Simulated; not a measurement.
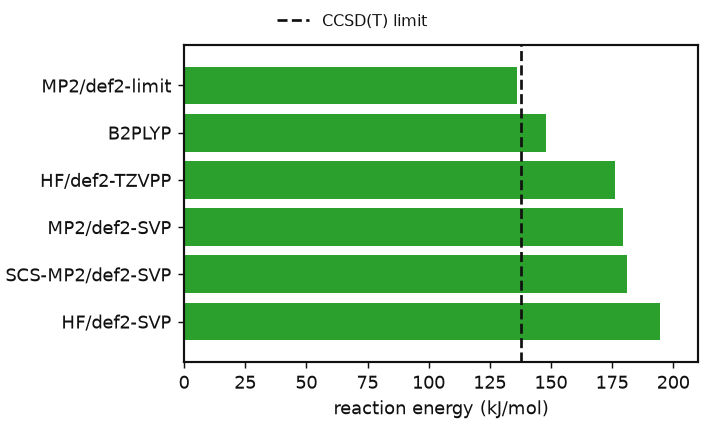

Electronic reaction energy of BH₂O₂F (OB(O)F) + InH₃ ([InH3]) → InBH₃OF (O[B](F)[InH2]) + H₂O (O) (SMILES in brackets) at several levels (functionals in def2-TZVPP unless a basis is named), isolated molecules at PBE0-D4 triple-zeta geometries, minima by their frequencies, no zero-point or thermal terms. The line is frozen-core CCSD(T) at the basis limit (MP2 extrapolated from triple and quadruple zeta, plus CCSD(T) less MP2 in a smaller set). B2PLYP holds a correlation term that converges slowly with the basis, so part of the distance to the limit is basis error. No dispersion term is added to B2PLYP. The distance of MP2/def2-SVP, SCS-MP2/def2-SVP and HF/def2-SVP to the limit includes basis error. Core potentials past Kr. The limit lies 6.1 kJ/mol from CCSD(T)/def2-TZVPP, so the line itself is uncertain by a part of that.

**Which level comes closest to the line (CCSD(T) limit), and which misses most?**

Closest MP2/def2-limit (136.0 kJ/mol), against 137.9 kJ/mol; farthest HF/def2-SVP (194.7 kJ/mol).

**Give the values.**

```
           level  kJ/mol  less CCSD(T) limit
  MP2/def2-limit   136.0                −1.9
          B2PLYP   147.9                 9.9
   HF/def2-TZVPP   176.3                38.4
    MP2/def2-SVP   179.6                41.6
SCS-MP2/def2-SVP   181.1                43.2
     HF/def2-SVP   194.7                56.7
   CCSD(T) limit   137.9                 0.0
```

Known limits of this run: outer-core shells are correlated without core-valence functions, which makes the correlated values less sure; spin-orbit coupling is left out, and with In it can shift these values.
